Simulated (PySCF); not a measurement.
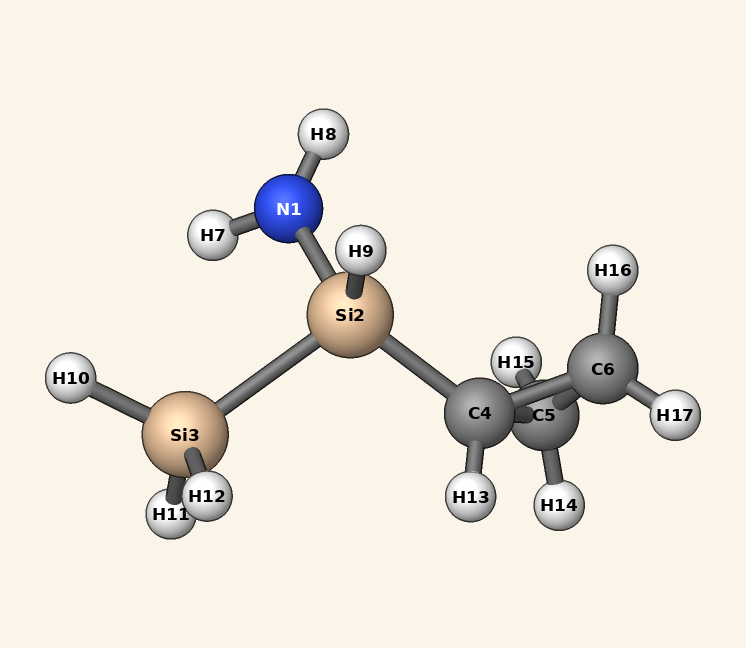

Geometry: a frame of a GFN2-xTB molecular-dynamics simulation, not a minimum. Level of theory: GIAO PBE0/pcSseg-1 NMR shielding, non-relativistic, gas phase (PySCF 2.14.0). Principal shieldings σ11 ≤ σ22 ≤ σ33, span Ω = σ33 − σ11, skew κ = 3(σiso − σ22)/Ω.

### Which Si atom has the most anisotropic shielding?

Si2, with a span of 141 ppm.

Give the shielding tensors of the Si atoms.

```tsv
atom	σ11	σ22	σ33	σiso	Ω	κ
Si2	306.3	366.1	447.7	373.4	141.4	0.15
Si3	421.7	464.5	498.4	461.5	76.7	−0.12
```

Shieldings and span in ppm.

Time and hardware: the PBE0/pcSseg-1 NMR shielding run behind this (17 atoms in its input) took 20 s of wall time on one thread (processor not recorded).
